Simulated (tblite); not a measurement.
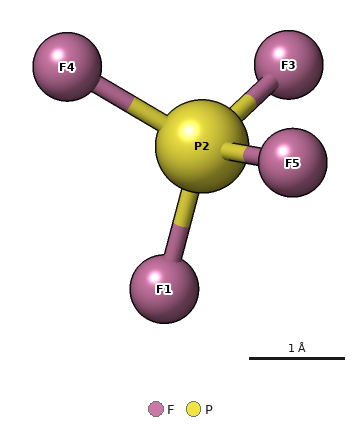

Figure 1. The input geometry (ball-and-stick view, seen at a tilt; atoms are numbered from 1 in the order of the input).

**PF$_{4}$ (charge +1): geometry relaxation**

- system: PF$_{4}$, charge +1, SMILES F[P+](F)(F)F
- method: GFN2-xTB geometry optimisation, gas phase (tblite 0.8.0)

Input file
```
{"job": {"kind": "relax", "xc": "GFN2-xTB", "basis": "xTB"}, "charge": 1, "multiplicity": 1}
F     -1.346800    -0.019200    -0.962300
P     -0.005700     0.008400    -0.004900
F      1.400300    -0.287900    -0.887800
F      0.100500     1.523300     0.707600
F     -0.139600    -1.221700     1.130300
```

The first line tells a small driver script what to run in tblite; the rest is the geometry in Å.

Run on 1 CPU thread, shared host.

Run as:
```bash
OMP_NUM_THREADS=1 python <driver script> task.json out
```

Log
```
step      E/eV     max force
  0    -571.28209    4.068
  1    -572.08819    3.297
  2    -572.23795    5.447
  3    -572.81794    1.526
  4    -572.90549    0.530
  5    -572.91506    0.157
  6    -572.91597    0.122
  7    -572.91837    0.126
  8    -572.92011    0.131
  9    -572.92080    0.059
 10    -572.92096    0.032
 11    -572.92103    0.038
 12    -572.92113    0.038
 13    -572.92118    0.021
 14    -572.92119    0.004
```

Trajectory as extended XYZ (Å, eV, eV/Å), 15 frames, from step=0 to step=14
```
5
Properties=species:S:1:pos:R:3:forces:R:3 step=0 energy=-571.28209
F    -1.3468   -0.0192   -0.9623    3.0110   0.0590   2.0720
P    -0.0057    0.0084   -0.0049    0.3720  -0.1970   0.1350
F     1.4003   -0.2879   -0.8878   -3.4260   0.7580   2.0580
F     0.1005    1.5233    0.7076   -0.2470  -3.6160  -1.6320
F    -0.1396   -1.2217    1.1303    0.2900   2.9960  -2.6330
5
Properties=species:S:1:pos:R:3:forces:R:3 step=1 energy=-572.08819
F    -1.3038   -0.0184   -0.9327    2.4090   0.0310   1.6210
P    -0.0004    0.0056   -0.0030    0.2830  -0.0940   0.1060
F     1.3514   -0.2771   -0.8584   -2.7760   0.6180   1.6680
F     0.0970    1.4717    0.6843   -0.1700  -2.9800  -1.3050
F    -0.1355   -1.1790    1.0927    0.2540   2.4250  -2.0890
5
Properties=species:S:1:pos:R:3:forces:R:3 step=2 energy=-572.23795
F    -1.1576   -0.0165   -0.8344   -2.7370  -0.0910  -2.1450
P     0.0167   -0.0002    0.0034   -1.6280   0.5700  -0.5370
F     1.1830   -0.2396   -0.7573    4.4670  -0.8650  -2.9950
F     0.0867    1.2909    0.6051    0.3390   3.9750   2.0570
F    -0.1201   -1.0318    0.9659   -0.4400  -3.5890   3.6210
5
Properties=species:S:1:pos:R:3:forces:R:3 step=3 energy=-572.81794
F    -1.2396   -0.0178   -0.8912    0.7480  -0.0030   0.4220
P    -0.0004    0.0057   -0.0026    0.4950  -0.1720   0.1570
F     1.2849   -0.2615   -0.8203   -1.3030   0.3140   0.7300
F     0.0933    1.3956    0.6528   -0.0460  -1.2370  -0.4700
F    -0.1296   -1.1191    1.0441    0.1050   1.0990  -0.8390
5
Properties=species:S:1:pos:R:3:forces:R:3 step=4 energy=-572.90549
F    -1.2219   -0.0179   -0.8809    0.2280  -0.0190   0.0410
P     0.0038    0.0043   -0.0012    0.1710  -0.1070   0.0320
F     1.2621   -0.2560   -0.8078   -0.4660   0.1370   0.2110
F     0.0924    1.3714    0.6436    0.0250  -0.4310  -0.0790
F    -0.1277   -1.0990    1.0290    0.0430   0.4200  -0.2040
5
Properties=species:S:1:pos:R:3:forces:R:3 step=5 energy=-572.91506
F    -1.2138   -0.0182   -0.8779   -0.0050  -0.0290  -0.1240
P     0.0061    0.0025   -0.0009   -0.1000   0.0090  -0.0330
F     1.2502   -0.2525   -0.8022    0.0480   0.0230  -0.1100
F     0.0928    1.3591    0.6407    0.0550  -0.0230   0.1110
F    -0.1266   -1.0880    1.0232    0.0020   0.0190   0.1560
5
Properties=species:S:1:pos:R:3:forces:R:3 step=6 energy=-572.91597
F    -1.2141   -0.0186   -0.8796    0.0010  -0.0270  -0.1120
P     0.0050    0.0026   -0.0013   -0.0280  -0.0190  -0.0200
F     1.2509   -0.2522   -0.8037   -0.0230   0.0350  -0.0650
F     0.0935    1.3590    0.6422    0.0460  -0.0500   0.0910
F    -0.1266   -1.0879    1.0252    0.0030   0.0610   0.1060
5
Properties=species:S:1:pos:R:3:forces:R:3 step=7 energy=-572.91837
F    -1.2140   -0.0204   -0.8873    0.0400  -0.0220  -0.0500
P     0.0022    0.0017   -0.0027    0.0640  -0.0380   0.0080
F     1.2501   -0.2500   -0.8085   -0.1200   0.0380   0.0060
F     0.0967    1.3557    0.6484    0.0160  -0.0910   0.0360
F    -0.1263   -1.0841    1.0329    0.0000   0.1140   0.0000
5
Properties=species:S:1:pos:R:3:forces:R:3 step=8 energy=-572.92011
F    -1.2120   -0.0229   -0.8958    0.0420  -0.0170  -0.0060
P    -0.0005    0.0004   -0.0042    0.1070  -0.0370   0.0240
F     1.2466   -0.2467   -0.8134   -0.1270   0.0200   0.0260
F     0.1005    1.3494    0.6555   -0.0110  -0.0590   0.0080
F    -0.1260   -1.0773    1.0408   -0.0110   0.0940  -0.0510
5
Properties=species:S:1:pos:R:3:forces:R:3 step=9 energy=-572.92080
F    -1.2099   -0.0245   -0.9004    0.0390  -0.0140   0.0160
P    -0.0009   -0.0006   -0.0048    0.0560  -0.0040   0.0180
F     1.2430   -0.2447   -0.8160   -0.0580  -0.0050  -0.0040
F     0.1024    1.3449    0.6595   -0.0190  -0.0110   0.0050
F    -0.1260   -1.0723    1.0445   -0.0180   0.0340  -0.0350
5
Properties=species:S:1:pos:R:3:forces:R:3 step=10 energy=-572.92096
F    -1.2085   -0.0251   -0.9009    0.0250  -0.0120   0.0110
P    -0.0005   -0.0007   -0.0047    0.0220   0.0100   0.0110
F     1.2415   -0.2444   -0.8167   -0.0120  -0.0140  -0.0260
F     0.1024    1.3438    0.6604   -0.0160   0.0160   0.0130
F    -0.1263   -1.0707    1.0447   -0.0180   0.0000  -0.0090
5
Properties=species:S:1:pos:R:3:forces:R:3 step=11 energy=-572.92103
F    -1.2076   -0.0255   -0.9007    0.0170  -0.0100   0.0060
P     0.0002   -0.0005   -0.0044   -0.0010   0.0160   0.0060
F     1.2408   -0.2446   -0.8174    0.0110  -0.0150  -0.0330
F     0.1020    1.3438    0.6608   -0.0120   0.0220   0.0150
F    -0.1268   -1.0703    1.0444   -0.0150  -0.0130   0.0060
5
Properties=species:S:1:pos:R:3:forces:R:3 step=12 energy=-572.92113
F    -1.2061   -0.0262   -0.9003    0.0040  -0.0050  -0.0010
P     0.0012    0.0000   -0.0038   -0.0160   0.0140   0.0000
F     1.2400   -0.2452   -0.8189    0.0240  -0.0110  -0.0280
F     0.1013    1.3443    0.6617   -0.0040   0.0210   0.0130
F    -0.1277   -1.0700    1.0442   -0.0080  -0.0190   0.0160
5
Properties=species:S:1:pos:R:3:forces:R:3 step=13 energy=-572.92118
F    -1.2051   -0.0268   -0.9003   -0.0010   0.0000  -0.0020
P     0.0018    0.0004   -0.0035   -0.0130   0.0070  -0.0020
F     1.2396   -0.2457   -0.8204    0.0160  -0.0050  -0.0120
F     0.1008    1.3449    0.6626    0.0000   0.0090   0.0050
F    -0.1285   -1.0699    1.0443   -0.0010  -0.0110   0.0110
5
Properties=species:S:1:pos:R:3:forces:R:3 step=14 energy=-572.92119
F    -1.2049   -0.0270   -0.9004   -0.0010   0.0010  -0.0010
P     0.0018    0.0006   -0.0034   -0.0030   0.0010  -0.0010
F     1.2397   -0.2459   -0.8209    0.0030  -0.0010  -0.0020
F     0.1007    1.3451    0.6629    0.0000   0.0020   0.0010
F    -0.1286   -1.0700    1.0446    0.0010  -0.0020   0.0030
```

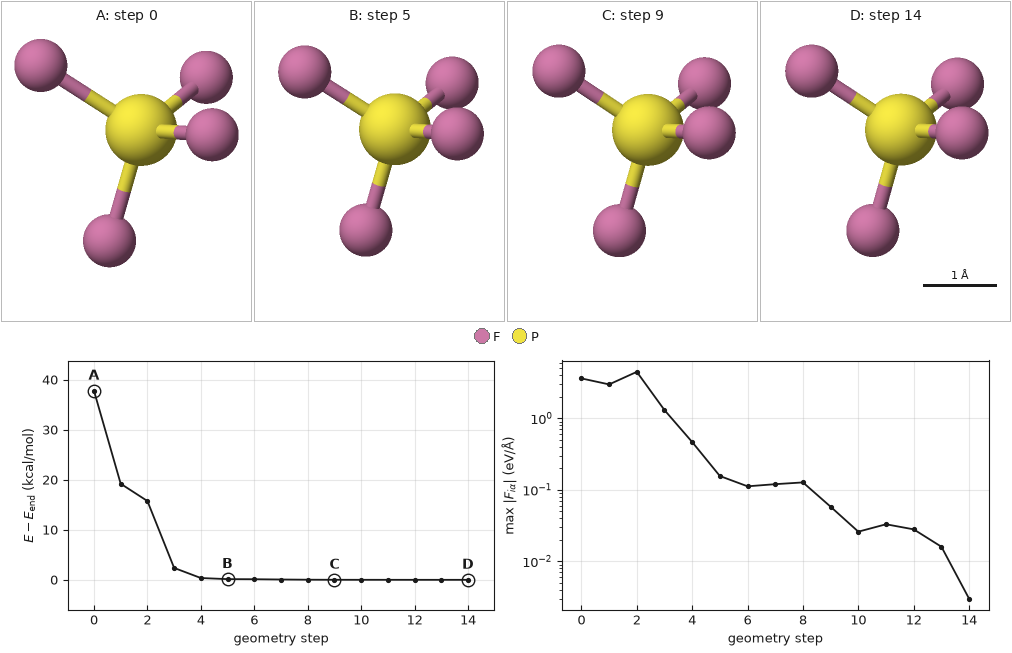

Figure 2. Frames of the relaxation (ball-and-stick view, seen at a tilt) above the curves, on which the letters mark them (steps are counted from 0).

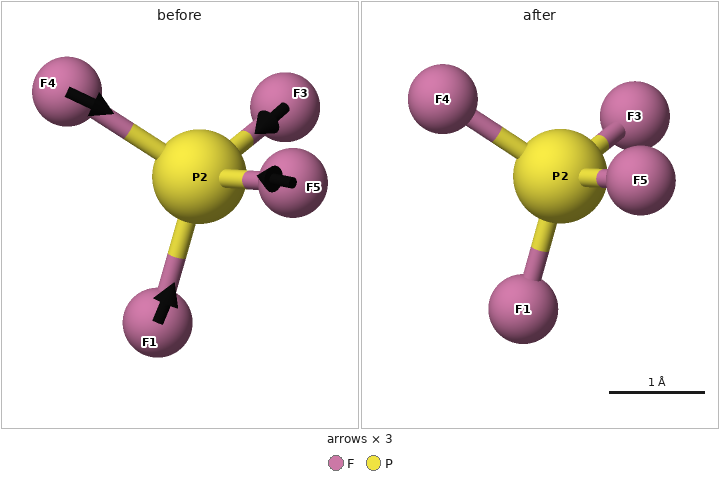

Figure 3. Before (left) and after (right) the relaxation, at one scale (ball-and-stick view, seen at a tilt). The black arrows give the displacements, magnified 3 times. The largest moves after the best rigid fit, 0.18 Å, are those of F3 and F4. By element the largest moves are F 0.18 Å, P 0.01 Å. Among the contacts that change: P2–F3 1.686 → 1.504 Å, P2–F4 1.677 → 1.504 Å, F1–P2 1.648 → 1.504 Å. Among the angles that change: F3–P2–F5 107.0° → 109.5°, F1–P2–F3 111.8° → 109.5°. After 14 geometry steps the energy has fallen by 37.8 kcal/mol. Largest force component: 3.6 eV/Å at the start, 0.003 eV/Å at the end. (Atoms are counted from 1 in the order of the input.)

Key numbers

```tsv
quantity	value
outcome	converged
total energy	−572.9212 eV
peak memory	0.18 GiB
```

Timing: the GFN2-xTB geometry optimisation behind this (5 atoms in its input) took 0.03 s of wall time on one thread of AMD EPYC 7R13. The machine was shared with other jobs, which can slow a run.
